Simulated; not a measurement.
# Layer-resolved density of states of P/Pt(100)

The density of states of P/Pt(100), projected onto the atoms of each layer (PBE, 6 × 6 k-points in the plane). Symbols along the top name the layers, the dashed line is the Fermi level. The brightest or darkest 1 % of values share one colour.

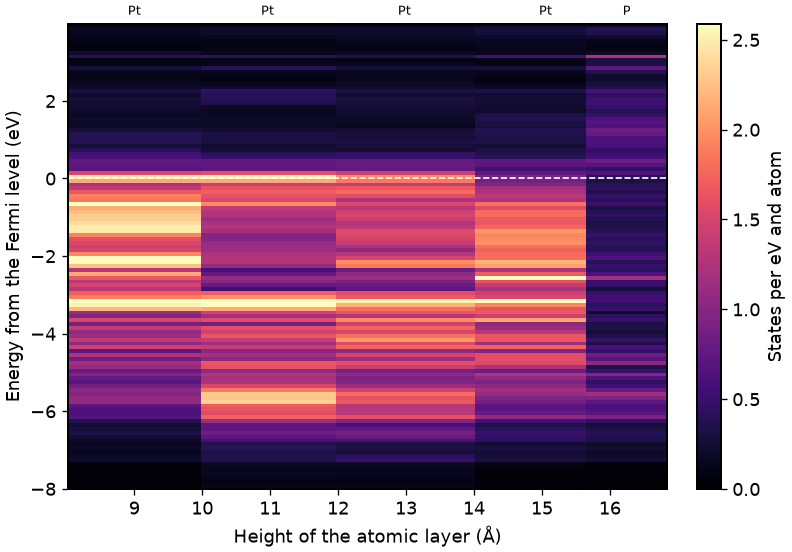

Within 1 eV of the Fermi level the Pt layer at 9.0 Å has the most states, 1.39 per eV and atom, and the P layer at 16.2 Å (one atom a cell, where full layers have four) the fewest, 0.49. There is one P atom to 30.7 Å² of surface. P sits on the upper face alone, in hollows; whether it would rather sit elsewhere isn't told here. The lower face is bare. Spin–orbit coupling is left out.

Values given without a source come from calculations.

Run time: 4.6 min on 4 threads of Arm Neoverse V1, shared host (relaxation of atoms and DOS, PBE, PPt16, 17 atoms, k-mesh 6×6×1, cutoff 420 eV).
